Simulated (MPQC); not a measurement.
# One shape, several levels: SiH2O2 (SMILES O[Si]O)

Aim: a comparison of 5 runs (HF/STO-3G, HF/3-21G, HF/def2-SVP, PBE0/def2-SVP, MP2/def2-TZVP) of SiH2O2. 

The results are computed with MPQC 2.3.1.

## (1) Starting point

SiH2O2 has 5 atoms, charge 0, and is taken as a singlet. As SMILES, `O[Si]O`. Geometry: relaxed at PBE0-D4/def2-TZVP. This is one conformer, not always the lowest.

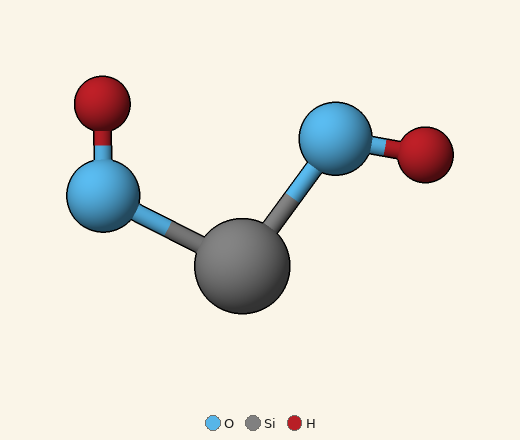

Viewed from a chosen angle; oxygen blue, silicon grey, hydrogen red.

## (2) Energy and forces at HF/STO-3G (run 1)

The input, input.in:

```
% emacs should use -*- KeyVal -*- mode
molecule<Molecule>: (
    symmetry = c1
    unit = angstrom
    { atoms geometry } = {
        O  [ -1.443200 -0.105600 -0.275000 ]
        Si [ -0.212000 -0.791300 0.567700 ]
        O  [ 1.036000 0.187500 0.068600 ]
        H  [ -1.231900 0.648900 -0.836100 ]
        H  [ 1.901100 -0.013100 0.433400 ]
    }
)
basis<GaussianBasisSet>: (
    name = "STO-3G"
    molecule = $:molecule
    basisdir = "."
    puream = yes
)
mpqc: (
    checkpoint = no
    savestate = no
    restart = no
    do_energy = yes
    do_gradient = yes
    optimize = no
    mole<CLHF>: (
        molecule = $:molecule
        basis = $:basis
        total_charge = 0
        memory = 1000000000
        print_evals = yes
        print_npa = yes
        maxiter = 120
        value_accuracy = 1e-08
        guess_wavefunction<CLHF>: (
            molecule = $:molecule
            total_charge = 0
            memory = 1000000000
            value_accuracy = 1e-3
            basis<GaussianBasisSet>: (
                name = "STO-3G"
                molecule = $:molecule
            )
        )
    )
)
```

The basis set STO-3G is read from a file made from the Basis Set Exchange's data (not shown).

Started as:

```
mpqc input.in > input.out
```

Standard output:

```text
MPQC: Massively Parallel Quantum Chemistry
[...]
      CLSCF::init: total charge = 0
[...]
      nbasis = 21
[...]
      iter     1 energy = -433.5979386738 delta = 4.91101e-01
[...]
  LUMO is    17   A =   0.278814
  total scf energy = -434.4495978497
[...]
Value of the MolecularEnergy: -434.4495978497
  Gradient of the MolecularEnergy:
      1    0.0010770482
      2    0.0146007478
      3   -0.0115524709
      4   -0.0090934985
      5    0.0107294813
      6   -0.0108148790
      7    0.0380197457
      8   -0.0169917483
      9    0.0226492532
     10   -0.0108213060
     11   -0.0205050039
     12    0.0140472947
[...]
      symmetry = c1
[...]
```

Run time: 0.28 s. Hardware: 1 thread of AMD EPYC 7B13 (Zen 3), shared host.

## (3) Energy and gradient at HF/3-21G (run 2)

The input, run.in:

```
molecule<Molecule>: (
   symmetry = c1
   unit = angstrom
   { atoms geometry } = {
      O  [ -1.443200      -0.105600      -0.275000 ]
      Si [ -0.212000      -0.791300       0.567700 ]
      O  [ 1.036000       0.187500       0.068600 ]
      H  [ -1.231900       0.648900      -0.836100 ]
      H  [ 1.901100      -0.013100       0.433400 ]
   }
)
basis<GaussianBasisSet>: (
   name = "3-21G"
   molecule = $:molecule
   basisdir = "."
   puream = yes
)
mpqc: (
   checkpoint = no
   savestate = no
   restart = no
   do_energy = yes
   do_gradient = yes
   optimize = no
   mole<CLHF>: (
      molecule = $:molecule
      basis = $:basis
      total_charge = 0
      memory = 1000000000
      print_evals = yes
      print_npa = yes
      maxiter = 120
      value_accuracy = 1e-08
      guess_wavefunction<CLHF>: (
         molecule = $:molecule
         total_charge = 0
         memory = 1000000000
         value_accuracy = 1e-3
         basis<GaussianBasisSet>: (
            name = "STO-3G"
            molecule = $:molecule
         )
      )
   )
)
```

The basis set 3-21G is read from a file made from the Basis Set Exchange's data (not shown).

Started as:

```
mpqc -o run.out run.in
```

Standard output:

```text
MPQC: Massively Parallel Quantum Chemistry
[...]
      CLSCF::init: total charge = 0
[...]
      nbasis = 21
[...]
      iter     1 energy = -433.5979386738 delta = 4.91101e-01
[...]
  LUMO is    17   A =   0.086278
  total scf energy = -437.5225342284
[...]
Value of the MolecularEnergy: -437.5225342284
  Gradient of the MolecularEnergy:
      1    0.0024448383
      2   -0.0101379177
      3    0.0087888738
      4    0.0020612330
      5    0.0245921587
      6   -0.0194144645
      7   -0.0043427421
      8   -0.0032826315
      9    0.0016434702
     10    0.0074987432
     11   -0.0055807420
     12    0.0062562503
[...]
      symmetry = c1
[...]
```

It took 0.63 s on 1 thread of AMD EPYC 7B13 (Zen 3), shared host.

## (4) Energy and forces at HF/def2-SVP (run 3)

The input, mol.in:

```
% H2O2Si
molecule<Molecule>: (
    symmetry = c1
    unit = bohr
    { atoms geometry } = {
        O  [ -2.72725274    -0.19955508    -0.51967468 ]
        Si [ -0.40062194    -1.49534028     1.07279752 ]
        O  [ 1.95775627     0.35432365     0.12963521 ]
        H  [ -2.32795361     1.22624328    -1.58000001 ]
        H  [ 3.59255834    -0.02475541     0.81900730 ]
    }
)
basis<GaussianBasisSet>: (
    name = "def2-SVP"
    molecule = $:molecule
    basisdir = "."
    puream = yes
)
mpqc: (
    checkpoint = no
    savestate = no
    restart = no
    do_energy = yes
    do_gradient = yes
    optimize = no
    mole<CLHF>: (
        molecule = $:molecule
        basis = $:basis
        total_charge = 0
        memory = 1000000000
        print_evals = yes
        print_npa = yes
        maxiter = 120
        value_accuracy = 1e-08
        guess_wavefunction<CLHF>: (
            molecule = $:molecule
            total_charge = 0
            memory = 1000000000
            value_accuracy = 1e-3
            basis<GaussianBasisSet>: (
                name = "STO-2G"
                molecule = $:molecule
            )
        )
    )
)
```

The basis set def2-SVP is read from a file made from the Basis Set Exchange's data (not shown).

Started as:

```
mpqc -o mol.out mol.in
```

Standard output:

```text
MPQC: Massively Parallel Quantum Chemistry
[...]
      CLSCF::init: total charge = 0
[...]
      nbasis = 21
[...]
      iter     1 energy = -421.2347005428 delta = 4.90574e-01
[...]
  LUMO is    17   A =   0.087583
  total scf energy = -439.6673888349
[...]
Value of the MolecularEnergy: -439.6673888349
  Gradient of the MolecularEnergy:
      1   -0.0052133559
      2   -0.0146325771
      3    0.0106348226
      4   -0.0001615805
      5    0.0015337216
      6   -0.0012877590
      7   -0.0136291520
      8    0.0049084875
      9   -0.0071563345
     10    0.0050232570
     11    0.0128468286
     12   -0.0092308500
[...]
      symmetry = c1
[...]
```

It took 3.6 s on 1 thread of AMD EPYC 7B13 (Zen 3), shared host; peak memory 0.16 GiB.

Run 4 isn't shown in full; the table further down has it.

## (5) Energy and forces at MP2/def2-TZVP (run 5)

The input, run.in:

```
molecule<Molecule>: (
    symmetry = c1
    unit = angstrom
    { atoms geometry } = {
        O  [ -1.443200    -0.105600    -0.275000 ]
        Si [ -0.212000    -0.791300     0.567700 ]
        O  [ 1.036000     0.187500     0.068600 ]
        H  [ -1.231900     0.648900    -0.836100 ]
        H  [ 1.901100    -0.013100     0.433400 ]
    }
)
basis<GaussianBasisSet>: (
    name = "def2-TZVP"
    molecule = $:molecule
    basisdir = "."
    puream = yes
)
mpqc: (
    checkpoint = no
    savestate = no
    restart = no
    do_energy = yes
    do_gradient = yes
    optimize = no
    mole<MBPT2>: (
        molecule = $:molecule
        basis = $:basis
        memory = 1000000000
        method = mp
        nfzc = 7
        reference<CLHF>: (
            molecule = $:molecule
            basis = $:basis
            total_charge = 0
            memory = 1000000000
            print_evals = yes
            maxiter = 120
            value_accuracy = 1e-08
            guess_wavefunction<CLHF>: (
                molecule = $:molecule
                total_charge = 0
                memory = 1000000000
                value_accuracy = 1e-3
                basis<GaussianBasisSet>: (
                    name = "3-21G"
                    molecule = $:molecule
                )
            )
        )
    )
)
```

The basis set def2-TZVP is read from a file made from the Basis Set Exchange's data (not shown).

Started as:

```
mpqc -o run.out run.in
```

Standard output:

```text
MPQC: Massively Parallel Quantum Chemistry
[...]
      CLSCF::init: total charge = 0
[...]
      nbasis = 35
[...]
      iter     1 energy = -435.1732480658 delta = 2.41435e-01
[...]
  LUMO is    17   A =   0.071739
  total scf energy = -439.9718741736
[...]
  MP2 correlation energy [au]:         -0.575950513941
  MP2 energy [au]:                   -440.547824687566
[...]
Value of the MolecularEnergy: -440.5478246876
  Gradient of the MolecularEnergy:
      1    0.0044470031
      2    0.0024867102
      3   -0.0009587124
      4   -0.0005933212
      5    0.0023563717
      6   -0.0020524559
      7    0.0016073857
      8   -0.0029340341
      9    0.0027520699
     10   -0.0013614730
     11   -0.0032648783
     12    0.0023142013
[...]
        symmetry = c1
[...]
```

It took 74 s on 1 thread of AMD EPYC 7B13 (Zen 3), shared host; peak memory 0.5 GiB.

## (6) Overview of the runs

```tsv
run	level	starting guess	integration grid	energy (Eh)	HOMO energy (eV)	LUMO energy (eV)	HOMO–LUMO gap (eV)	wall time
1	HF/STO-3G	STO-3G	–	-434.449598	-6.43	7.59	14.02	0.28 s
2	HF/3-21G	STO-3G	–	-437.522534	-9.59	2.35	11.94	0.63 s
3	HF/def2-SVP	STO-2G	–	-439.667389	-9.61	2.38	11.99	3.6 s
4	PBE0/def2-SVP	STO-2G	xfine	-440.704197	-6.93	-0.84	6.09	24 s
5	MP2/def2-TZVP	3-21G	–	-440.547825	-9.69	1.95	11.64	74 s
```

## (7) Summary of results

| quantity | value |
| --- | --- |
| run 5: total energy | -440.54782 Eh |
| run 5: HOMO energy (Hartree–Fock orbitals) | -9.69 eV |
| run 5: LUMO energy (Hartree–Fock orbitals) | 1.95 eV |
| run 5: HOMO–LUMO gap (Hartree–Fock orbitals) | 11.64 eV |
| run 5: correlation energy (7 core orbitals frozen) | -576.0 mEh |
| run 5: largest force on an atom | 0.267 eV/Å |

**Reading.** Over runs 1, 2, 3, 4 the HOMO–LUMO gap runs from 6.09 eV (PBE0/def2-SVP) to 14.02 eV (HF/STO-3G). The two ends differ in method and basis. In run 1 the basis is minimal, so the values are rough. All runs together took 1.7 min, the longest 74 s.
